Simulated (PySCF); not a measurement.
## CH$_{3}$O$_{3}$W: a failed or faulty run and its cure

System: CH$_{3}$O$_{3}$W (W(O)3(CH3)-), charge −1.
Method of run 1: RKS r2SCAN, W def2-SVP with ECP60, O def2-SVP, C def2-SVP, H def2-SVP; non-relativistic Hamiltonian with a scalar-relativistic core potential; density fitting (PySCF 2.14.0).

The run did not end well. Text and figures count atoms from 1; the logs count them from 0 in places.

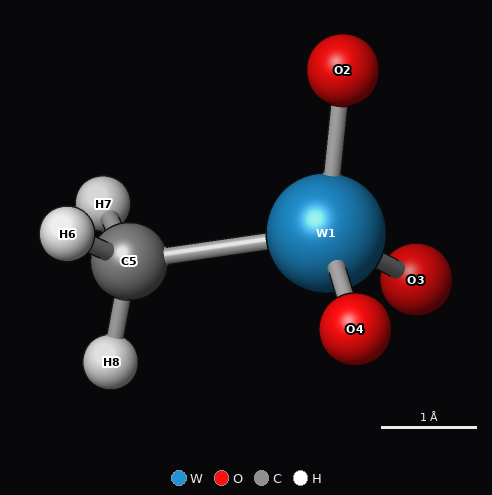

The structure (ball-and-stick view, seen at a tilt; atoms are numbered from 1 in the order of the input). Sticks mark near contacts. Bond lengths as drawn: C–H 1.10 Å, C–W 2.16 Å and O–W 1.76 Å.

### Input file, run 1
```python
mol = gto.M(atom='''
W      0.00000     0.05866    -0.28316
O      1.46218     0.30235    -1.23155
O      0.00000     1.00414     1.20166
O     -1.46218     0.30235    -1.23155
C      0.00000    -2.01756     0.30755
H      0.00000    -2.67224    -0.58187
H      0.89413    -2.25698     0.90941
H     -0.89413    -2.25698     0.90941''',
    basis={'W': 'def2-SVP', 'O': 'def2-SVP', 'C': 'def2-SVP', 'H': 'def2-SVP'},
    ecp={'W': 'def2-SVP'},
    charge=-1, spin=0)
mf = dft.RKS(mol, xc='R2SCAN')
mf.grids.atom_grid = (50, 194)  # f atoms: at least (60, 302), unpruned
mf = mf.density_fit()  # W def2-universal-JKFIT, O def2-universal-JKFIT, C def2-universal-JKFIT, H def2-universal-JKFIT
mf.conv_tol = 1e-08; mf.max_cycle = 3
mf.kernel(dm0)
```

The script is an equivalent of the set-up of the self-consistent field. The run itself was carried out by a driver, which started from the orbitals of the step before it where there was one and computed the further properties.

Command:
```bash
OMP_NUM_THREADS=2 python <driver script>
```

Hardware: 2 threads of AMD EPYC (Zen 5), 32 GiB of memory available, shared host.

### Output (run 1)
```
init E= -344.335302394533
  HOMO = 0.0380589338529647  LUMO = 0.183321459647447  gap/eV = 3.95279
cycle= 1 E= -331.685605133432  delta_E= 12.6  |g|= 2.23  |ddm|= 4.35
  HOMO = -0.136297567679197  LUMO = 0.156831687791691  gap/eV = 7.97645
cycle= 2 E= -329.024664592727  delta_E= 2.66  |g|= 3.94  |ddm|= 4.42
  HOMO = -0.056660344888049  LUMO = 0.109724590462322  gap/eV = 4.52756
cycle= 3 E= -332.540661096883  delta_E= -3.52  |g|= 0.599  |ddm|= 3.28
SCF not converged.
```

> Diagnose this run and give a change of the input that cures it.

Some settings of this run were drawn to be unusual or wrong. The run did not converge. Its last values aren't those of a finished run. The SCF reached its limit of 3 cycles. Likely cause: The residual was still falling when the limit of 3 iterations cut the run off.

A run of the same system that converges differs from this input as follows (lines with − go, lines with + come):
```diff
-mf.grids.atom_grid = (50, 194)  # f atoms: at least (60, 302), unpruned
+mf.grids.atom_grid = (75, 302)  # f atoms: at least (60, 302), unpruned
-mf.conv_tol = 1e-08; mf.max_cycle = 3
+mf.conv_tol = 1e-09; mf.max_cycle = 55
```

### Output (run 2)
```
init E= -332.614636396129
  HOMO = -0.0588539626345932  LUMO = 0.135322197228592  gap/eV = 5.28380
cycle= 1 E= -332.614636618722  delta_E= -2.23e-07  |g|= 0.00082  |ddm|= 0.00395
  HOMO = -0.0587065314036991  LUMO = 0.135322008001369  gap/eV = 5.27979
cycle= 2 E= -332.614635466542  delta_E= 1.15e-06  |g|= 0.00251  |ddm|= 0.00239
  HOMO = -0.0588007815980702  LUMO = 0.135361593026733  gap/eV = 5.28343
cycle= 3 E= -332.614636723977  delta_E= -1.26e-06  |g|= 0.000394  |ddm|= 0.00192
  HOMO = -0.0588091082159768  LUMO = 0.135339654983479  gap/eV = 5.28306
cycle= 4 E= -332.614636760831  delta_E= -3.69e-08  |g|= 4.05e-05  |ddm|= 0.000363
  HOMO = -0.0588087622159386  LUMO = 0.135338633844381  gap/eV = 5.28302
cycle= 5 E= -332.614636761204  delta_E= -3.72e-10  |g|= 1.34e-05  |ddm|= 4.32e-05
  HOMO = -0.0588077796216345  LUMO = 0.135340075266709  gap/eV = 5.28303
Extra cycle  E= -332.614636760758  delta_E= 4.46e-10  |g|= 4.78e-05  |ddm|= 4.45e-05
converged SCF energy = -332.614636760758
```

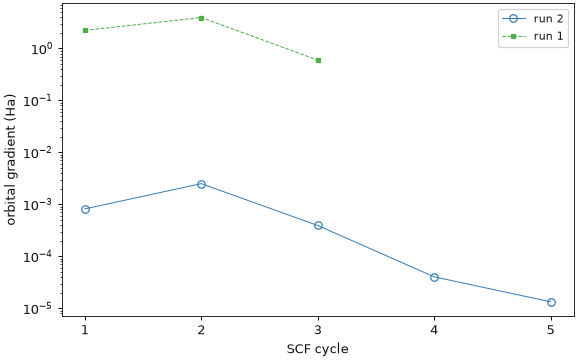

Convergence of the two runs: orbital gradient against the SCF cycle. Run 2 takes 5 cycles in all, and run 1 stops after 3.

### The two runs side by side

| quantity | run 1 | run 2 |
| --- | --- | --- |
| outcome | not converged | converged |
| total energy (hartree) | – | −332.614637 |
| HOMO (eV) | – | −1.60 |
| LUMO (eV) | – | 3.68 |
| largest force (eV/Å) | – | 0.024 |
| basis functions | – | 103 |
| wall time (shared host) | 1 s | 22 s |
